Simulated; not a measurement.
## Geometry relaxation, with input and output: Rh

System: Rh (1 atom in the cell).
Method: DFT, r2SCAN, plane waves, PAW, no spin polarisation.

The structure was built on a prototype by a generator; it need not be a known phase.

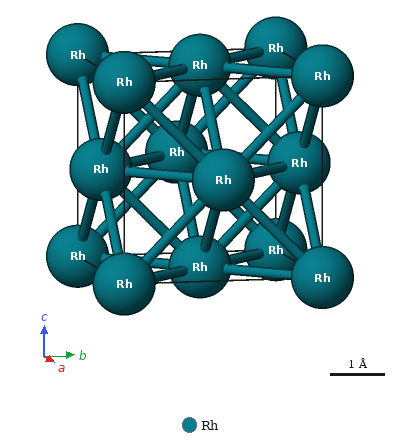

Figure 1. The input geometry (ball-and-stick view of the cell 4 times as large as that of the calculation, set on its symmetry axes, seen slightly off an axis). An atom can appear more than once, as a periodic image. Near neighbours in the periodic cell (some may lie outside the picture): Rh has 12 Rh at 2.69 Å.

The input:
```yaml
crystal:
  lattice:
    - [0.0, 1.9001384941, 1.9001384941]
    - [1.9001384941, 0.0, 1.9001384941]
    - [1.9001384941, 1.9001384941, 0.0]
  atoms:
    - { symbol: Rh, position: [0.0, 0.0, 0.0] }
kpoints:
  mp_grid: { grid: [20, 20, 20], shift: [0.5, 0.5, 0.5] }
scf:
  occupations: { method: fermi_dirac, width: 0.08 }
hamiltonian:
  xc: r2scan
  pseudopotentials: { kind: paw }
output:
  forces: true
  stress: true
relax:
  f_tol: 0.005
  max_steps: 40
  cell: {}
```

Launched with:
```bash
dft run input.yaml --threads 1 --pin off --max-ram 3584MiB --backend cpu --events-out ev --progress --plain --runs-dir out
```

Output:
```
Warning: crystal.symmetry: narrowed to the stabiliser of the k-point mesh — unitary ops 48 → 12; excluded 36 operations that carry a point of the 20×20×20 mesh (shift [0.5, 0.5, 0.5]) off the mesh (the run samples exactly the mesh kpoints.mp_grid names, as under crystal.symmetry.detect: false, and its converged state has the mesh's symmetry, not the crystal's; ε∞, the Born charges and the force constants of a linear response (`dielectric:` by the response, `phonons.method: dfpt`) are averaged over those of the crystal's operations that the state keeps within a tolerance, where `mesh_tensors`, `unaveraged_element` or `gamma_mean_max_change_ev_ang2` stands beside them; a row that `dielectric.field_direction` solves alone is averaged likewise, with nothing beside; a Γ-centred mesh of equal divisions is mapped onto itself by every operation and keeps the whole group, as does a half-shifted one under kpoints.further_shifts: images)
Engine: dft, x86_64-unknown-linux-gnu
Pseudopotentials: kind: paw
Pseudopotential: Rh, paw, valence charge 17, recommended cutoff 500 eV (meta_gga), Rh.paw
Functional definition: r2SCAN
  parameter k0 = 0.174
  parameter k1 = 0.065
  parameter a1 = 4.9479
  exchange = r2scan_x(k0 = k0, k1 = k1, a1 = a1)
  correlation = r2scan_c
Crystal: 1 atoms, lattice volume = 13.721 Å³
Basis set: ecut = 500 eV, 339 PW (Γ), exchange–correlation on 80×80×80 points (64 copies of the dense FFT grid, shifted against one another)
Bands: 13, of which v1, the nominal top of the filled ones, is band 9 counted from 1 (8 counted from 0)
Symmetry: 12 space group operations
k-points: 770 of 8000
Non-local potential: Rh, projectors of the file, l = 0: 3, l = 1: 2, l = 2: 2, l = 3: 1
PAW form: soft (Blöchl's): semilocal exchange-correlation on the pseudo side does not see the compensation charge
PAW frozen core: Rh, regenerated for the run's functional (the file was generated under x = pbe(κ = 0.804, μ = 0.2195149727645171), c = pbe(β = 0.06672455060314922))
PAW one-centre angular grid: Rh, 590 points (default); XC on 160 Gauss nodes
Initial density: superposition of atomic densities (neutral atoms: chi_scale 0, normalization atom), corrected by the library's trained network
Initial wavefunctions: pseudopotential atomic-orbital guess
Functional: x = r2scan, c = r2scan; τ floored in thin density (d = 2e-4 eV/Å³)
SCF iter   1: F=—  HF=-6415.274998 eV  |F-HF|=—  |Δ(HF+E_count)|=         —  Δρ=1.02e-2  dr2=4.00e-3  dr2_τ=9.82e-3  ethr=1.77e-3  ⟨swp⟩=5.4  Hψ=57190  notcnv=0
preconditioner: auto → none  [metal: Δε(μ)=0.002 eV  Ē_g=14.670 eV  σ=0.080 eV  W_gap=0.01  n_scr=0 (ndim 8)  ℏωp=30.1 eV  f_vac=0.000  D(μ)=1.25/eV (n_scr^D=14)]
SCF iter   2: F=—  HF=-6415.286131 eV  |F-HF|=—  |Δ(HF+E_count)|=   1.11e-2  Δρ=5.52e-3  dr2=1.25e-3  dr2_τ=2.00e-4  ethr=2.35e-5  ⟨swp⟩=2.0  Hψ=23039  notcnv=0
SCF iter   3: F=—  HF=-6415.286465 eV  |F-HF|=—  |Δ(HF+E_count)|=   3.34e-4  Δρ=6.25e-4  dr2=4.27e-5  dr2_τ=8.61e-6  ethr=7.32e-6  ⟨swp⟩=2.5  Hψ=16243  notcnv=0
SCF iter   4: F=—  HF=-6415.286482 eV  |F-HF|=—  |Δ(HF+E_count)|=   1.63e-5  Δρ=2.56e-4  dr2=5.32e-6  dr2_τ=1.35e-6  ethr=2.51e-7  ⟨swp⟩=2.1  Hψ=14787  notcnv=0
SCF iter   5: F=—  HF=-6415.286482 eV  |F-HF|=—  |Δ(HF+E_count)|=   3.76e-8  Δρ=8.31e-5  dr2=4.93e-7  dr2_τ=7.62e-8  ethr=3.13e-8  ⟨swp⟩=2.4  Hψ=15336  notcnv=0
SCF iter   6: F=-6415.286483 eV  HF=-6415.286483 eV  |F-HF|=7.59e-9  |Δ(HF+E_count)|=   1.00e-6  Δρ=8.20e-6  dr2=3.38e-9  dr2_τ=2.19e-9  ethr=5.88e-10  ⟨swp⟩=4.5  Hψ=33853  notcnv=0
SCF 1 converged in 6 iterations: F = -6415.286483 eV  dr2 = 3.38e-9
  greatest PAW one-centre occupation: 1.000 electrons in one spin orbital (limit 2), on the Rh atom at site 0 (counted from 0), in its partial waves of l = 0
relax step   1: F+E_penalty+E_count = -6415.28648267 eV  Δ(F+E_penalty+E_count) = +0.000e0 eV  max|allowed force component| = 0.000e0 eV/Å  Δτ_max = 0.0000 Å  P = +0.123 GPa  Ω = 13.721 Å³  (6 SCF iters, dr2 threshold 1.00e-7 eV, accepted)
Crystal: 1 atoms, lattice volume = 13.732 Å³
Initial density: handed on by an earlier stage of this run
Initial wavefunctions: those handed on with the density
iter 1 solved again at ethr=1.81e-8 eV; its pass at ethr=3.10e-3 eV (dr2=3.08e-6 eV) is discarded
SCF iter   1: F=—  HF=-6415.286457 eV  |F-HF|=—  |Δ(HF+E_count)|=         —  Δρ=1.69e-4  dr2=2.99e-6  dr2_τ=2.51e-5  ethr=1.81e-8  ⟨swp⟩=2.0  Hψ=66250  notcnv=0
preconditioner: auto → none  [metal: Δε(μ)=0.003 eV  Ē_g=14.641 eV  σ=0.080 eV  W_gap=0.01  n_scr=0 (ndim 8)  ℏωp=30.1 eV  f_vac=0.000  D(μ)=1.25/eV (n_scr^D=14)]
SCF iter   2: F=—  HF=-6415.286483 eV  |F-HF|=—  |Δ(HF+E_count)|=   2.57e-5  Δρ=1.25e-4  dr2=1.69e-6  dr2_τ=2.39e-7  ethr=1.76e-8  ⟨swp⟩=2.0  Hψ=15979  notcnv=0
SCF iter   3: F=—  HF=-6415.286482 eV  |F-HF|=—  |Δ(HF+E_count)|=   4.71e-7  Δρ=4.45e-5  dr2=1.44e-7  dr2_τ=1.82e-8  ethr=9.91e-9  ⟨swp⟩=2.2  Hψ=14037  notcnv=0
SCF iter   4: F=-6415.286482 eV  HF=-6415.286482 eV  |F-HF|=1.94e-8  |Δ(HF+E_count)|=   5.16e-9  Δρ=1.59e-5  dr2=3.08e-8  dr2_τ=1.62e-9  ethr=5.88e-10  ⟨swp⟩=4.0  Hψ=33217  notcnv=0
SCF 2 converged in 4 iterations: F = -6415.286482 eV  dr2 = 3.08e-8
relax step   2: F+E_penalty+E_count = -6415.28648208 eV  Δ(F+E_penalty+E_count) = +5.896e-7 eV  max|allowed force component| = 0.000e0 eV/Å  Δτ_max = 0.0000 Å  P = -0.102 GPa  Ω = 13.732 Å³  energy of the carried Pulay correction = -2.443e-6 eV  (4 SCF iters, dr2 threshold 1.00e-7 eV, accepted)
Crystal: 1 atoms, lattice volume = 13.727 Å³
iter 1 solved again at ethr=2.25e-9 eV; its pass at ethr=3.10e-3 eV (dr2=3.82e-7 eV) is discarded
SCF iter   1: F=—  HF=-6415.286480 eV  |F-HF|=—  |Δ(HF+E_count)|=         —  Δρ=5.62e-5  dr2=3.62e-7  dr2_τ=4.50e-6  ethr=2.25e-9  ⟨swp⟩=2.0  Hψ=66334  notcnv=0
preconditioner: auto → none  [metal: Δε(μ)=0.003 eV  Ē_g=14.646 eV  σ=0.080 eV  W_gap=0.01  n_scr=0 (ndim 8)  ℏωp=30.1 eV  f_vac=0.000  D(μ)=1.25/eV (n_scr^D=14)]
SCF iter   2: F=—  HF=-6415.286485 eV  |F-HF|=—  |Δ(HF+E_count)|=   4.77e-6  Δρ=5.02e-5  dr2=2.88e-7  dr2_τ=3.39e-8  ethr=2.13e-9  ⟨swp⟩=2.0  Hψ=16457  notcnv=0
SCF iter   3: F=-6415.286485 eV  HF=-6415.286485 eV  |F-HF|=2.21e-8  |Δ(HF+E_count)|=   7.84e-8  Δρ=1.88e-5  dr2=3.38e-8  dr2_τ=3.10e-9  ethr=2.75e-10  ⟨swp⟩=3.0  Hψ=36413  notcnv=0
SCF 3 converged in 3 iterations: F = -6415.286485 eV  dr2 = 3.38e-8
relax step   3: F+E_penalty+E_count = -6415.28648495 eV  Δ(F+E_penalty+E_count) = -2.876e-6 eV  max|allowed force component| = 0.000e0 eV/Å  Δτ_max = 0.0000 Å  P = -0.001 GPa  Ω = 13.727 Å³  energy of the carried Pulay correction = -1.348e-6 eV  (3 SCF iters, dr2 threshold 4.68e-8 eV, accepted)
Initial wavefunctions: pseudopotential atomic-orbital guess (no wavefunctions were taken with the density)
iter 1 solved again at ethr=2.27e-8 eV; its pass at ethr=3.10e-3 eV (dr2=3.86e-6 eV) is discarded
SCF iter   1: F=—  HF=-6415.286486 eV  |F-HF|=—  |Δ(HF+E_count)|=         —  Δρ=1.89e-5  dr2=3.41e-8  dr2_τ=3.43e-9  ethr=2.27e-8  ⟨swp⟩=2.9  Hψ=83993  notcnv=0
preconditioner: auto → none  [metal: Δε(μ)=0.003 eV  Ē_g=14.645 eV  σ=0.080 eV  W_gap=0.01  n_scr=0 (ndim 8)  ℏωp=30.1 eV  f_vac=0.000  D(μ)=1.25/eV (n_scr^D=14)]
SCF iter   2: F=—  HF=-6415.286486 eV  |F-HF|=—  |Δ(HF+E_count)|=   3.14e-8  Δρ=5.51e-6  dr2=2.81e-9  dr2_τ=1.62e-9  ethr=2.01e-10  ⟨swp⟩=2.1  Hψ=15785  notcnv=0
SCF iter   3: F=—  HF=-6415.286486 eV  |F-HF|=—  |Δ(HF+E_count)|=  9.91e-11  Δρ=2.52e-6  dr2=1.76e-10  dr2_τ=1.07e-10  ethr=1.66e-11  ⟨swp⟩=2.3  Hψ=14638  notcnv=0
SCF iter   4: F=—  HF=-6415.286486 eV  |F-HF|=—  |Δ(HF+E_count)|=  3.61e-10  Δρ=4.75e-7  dr2=1.35e-11  dr2_τ=2.01e-12  ethr=1.04e-12  ⟨swp⟩=2.7  Hψ=16830  notcnv=0
SCF iter   5: F=-6415.286486 eV  HF=-6415.286486 eV  |F-HF|=3.64e-12  |Δ(HF+E_count)|=  1.09e-11  Δρ=9.72e-8  dr2=8.32e-13  dr2_τ=4.25e-14  ethr=1.00e-12  ⟨swp⟩=5.0  Hψ=37485  notcnv=0
SCF 4 converged in 5 iterations: F = -6415.286486 eV  dr2 = 8.32e-13
relax step   4: F+E_penalty+E_count = -6415.28648606 eV  Δ(F+E_penalty+E_count) = -1.103e-6 eV  max|allowed force component| = 0.000e0 eV/Å  Δτ_max = 0.0000 Å  P = -0.001 GPa  Ω = 13.727 Å³  stress off target by 1.86e-3 GPa  SCF on the basis re-selected at this cell (its energy is not comparable with the rows above)  (5 SCF iters)
```

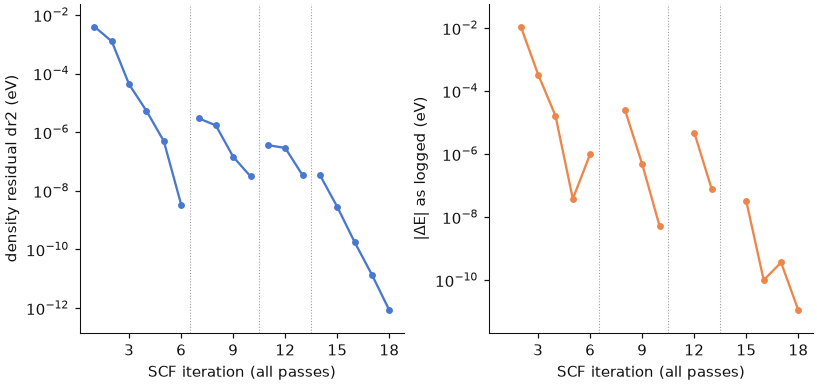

Figure 2. Convergence of the self-consistent field: density residual dr2 and size of the energy change against the SCF iteration. The dotted lines part the SCF passes of the relaxation: geometry steps, rejected trials and re-solves on a re-selected basis. The passes take 6, 4, 3 and 5 iterations.

```
basis re-selected at this cell: Δ(F+E_penalty+E_count) = -1.103e-6 eV, ΔP = -0.000 GPa vs the last step (what re-selecting the basis moved, of the pressure what is left beyond the Pulay correction that the steps carried, after the strain that the cell walked since its last selection, with what the two solves' SCF thresholds leave and, on support functions, any second-order correction that the steps lacked; it is no measure of the basis error at this ecutwfc). This SCF's stress stands 1.86e-3 GPa from its target on what of the cell is left free (relax.cell.stress_tol is 5.00e-2 GPa) and its largest allowed force component is 0.00e0 eV/Å (relax.f_tol is 5.00e-3 eV/Å): within both
SCF converged after 5 iterations
Free energy (F): -6415.286486 eV
Harris-Foulkes:  -6415.286486 eV  (|F-HF|=3.64e-12)
Internal energy: -6415.259932 eV  (E = F + TS)
E sigma→0 (E₀):  -6415.273209 eV
Entropy (-TS):   -0.026554 eV (-26.554 meV/atom)
Fermi energy:    22.246938 eV
--- Per-component energies (eV) ---
  E_band       = -101.754138
  E_kinetic    = 573.226317
  E_local      = -1562.233230  (includes V_loc(G=0)·N_el)
  E_nonlocal   = 355.361796
  E_hartree    = 549.764164
  E_xc         = -216.836014
  E_vxc        = -314.165121  (∫ρ·V_xc dr)
  E_paw        = -3604.213484  (= ΣΔE_a)
  E_vpaw       = -274.725128  (= ΣTr[D̂ρ^β])
  E_aug_tail   = 0.000690  (compensation charges beyond the density's cutoff)
  E_vtau       = 21.252176  (kinetic-family band-sum trace: ∫τ·v_τ [+ j·A + Jᵃ·Aᵃ] dr)
  E_ewald      = -2509.960211
  E_core_change = -0.369959  (= ΣΔE_core)
  E_smearing   = -0.026554  (= −TS)
  E_closure    = 0.000000  (closes the sum)
  Σ components = -6415.286486   (vs F -6415.286486, Δ=0.00e0)
--- Forces (eV/Å), atoms counted from 1 ---
  atom   1  Rh    -0.00000000     0.00000000     0.00000000
  max |Σ_I F_I| component: 1.64e-32 eV/Å
--- Stress (GPa, compression-positive) ---
       -0.001078       0.000781       0.000781
        0.000781      -0.001078       0.000781
        0.000781       0.000781      -0.001078
  P = ⅓ Tr σ = -0.0011 GPa (-0.011 kbar)
--- Relaxed structure (3 steps of the walk, 3 accepted, 1 SCFs on fresh bases) ---
  F+E_penalty+E_count = -6415.28648606 eV   max|allowed force component| = 0.000e0 eV/Å   (the final SCF, on the basis selected at the relaxed cell)
  cell:  # Å, volume = 13.7271 Å³
    - [0.0004319218824938058, 1.900633756206471, 1.900633756206471]
    - [1.900633756206471, 0.0004319218824938058, 1.900633756206471]
    - [1.900633756206471, 1.900633756206471, 0.00043192188249380583]
  atoms:
    - { symbol: Rh, position: [0.0, 0.0, 0.0] }
```

Trajectory as extended XYZ (Å, eV, eV/Å), 4 frames, from step=1 to step=4:
```
1
Lattice="0.0000 1.9001 1.9001 1.9001 0.0000 1.9001 1.9001 1.9001 0.0000" Properties=species:S:1:pos:R:3:forces:R:3 step=1 energy=-6415.28648 pressure_GPa=0.12
Rh    0.0000    0.0000    0.0000    0.0000   0.0000   0.0000
1
Lattice="0.0006 1.9009 1.9009 1.9009 0.0006 1.9009 1.9009 1.9009 0.0006" Properties=species:S:1:pos:R:3:forces:R:3 step=2 energy=-6415.28648 pressure_GPa=-0.10
Rh    0.0000    0.0000    0.0000    0.0000   0.0000   0.0000
1
Lattice="0.0004 1.9006 1.9006 1.9006 0.0004 1.9006 1.9006 1.9006 0.0004" Properties=species:S:1:pos:R:3:forces:R:3 step=3 energy=-6415.28648 pressure_GPa=-0.00
Rh    0.0000    0.0000    0.0000    0.0000   0.0000   0.0000
1
Lattice="0.0004 1.9006 1.9006 1.9006 0.0004 1.9006 1.9006 1.9006 0.0004" Properties=species:S:1:pos:R:3:forces:R:3 step=4 energy=-6415.28649 pressure_GPa=-0.00
Rh    0.0000    0.0000    0.0000    0.0000   0.0000   0.0000
```

Results in brief:

| quantity | value |
| --- | --- |
| outcome | converged |
| space group (tolerance 0.01 Å) | Fm-3m (225) |
| electrons treated | 17 |
| free energy | −6415.2865 eV |
| Fermi energy | 22.247 eV |
| pressure | 0.00 GPa |
| final volume | 13.73 Å³ |
| largest force (length of the vector) at the end | under 0.001 eV/Å |
| final cell | a = 2.688 Å, b = 2.688 Å, c = 2.688 Å, α = 59.98°, β = 59.98°, γ = 59.98° |
| hardware | 1 thread of Intel Xeon @ 2.90GHz (Ice Lake), 192 GiB of memory available, shared host |
| wall time | 45 s |
| peak memory | 0.55 GiB |

Settings chosen away from the usual ones: kpoints.mp_grid.shift = [0.5, 0.5, 0.5]. The program warns: the k-point mesh lowers the symmetry that the run can use.
